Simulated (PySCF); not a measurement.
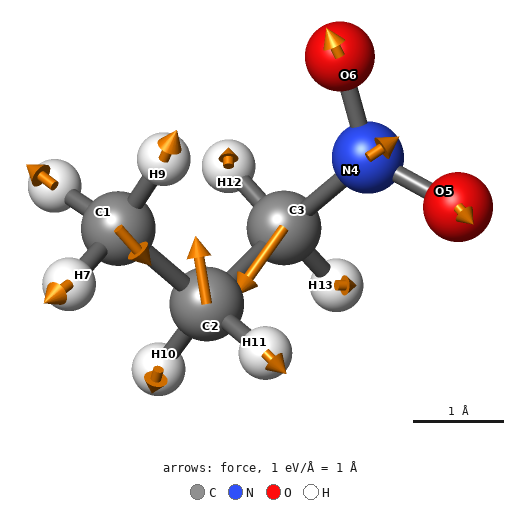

Starting geometry of C₃H₇NO₂ with the computed forces as orange arrows. The picture is a ball-and-stick view, seen at a tilt.

The start comes from GFN2-xTB.

Level of theory: PBE0-D3(BJ)/def2-SVP geometry optimisation, gas phase (PySCF 2.14.0, density-fitted response routines). 

Question: What follows when this structure is relaxed?

Answer: It isn't relaxed: the largest force vector, on a C atom, is 0.96 eV/Å. The final displacements have little in common with the starting forces (cosine between the two patterns −0.05). The energy falls by 0.069 eV in 16 geometry steps. The largest move after the best rigid fit is that of an O atom, 0.93 Å. Largest moves by element: O 0.93 Å, H 0.34 Å, C 0.12 Å, N 0.10 Å. Some distances before and after: C–N 1.472 → 1.502 Å, C–C 1.533 → 1.512 Å, C–H 1.087 → 1.101 Å. Among the angles between lasting bonds that change: C–C–N 108.6° → 112.6°, N–C–H 108.3° → 105.2°, C–C–H 110.6° → 113.5°. Among other motions, groups turn about C–N by about 50°.

The PBE0-D3(BJ)/def2-SVP geometry optimisation behind this (13 atoms in its input) took 59 s of wall time on one thread of Intel Xeon 6975P-C, with a peak memory of 0.52 GiB. The host was shared with other jobs, which can slow a run.
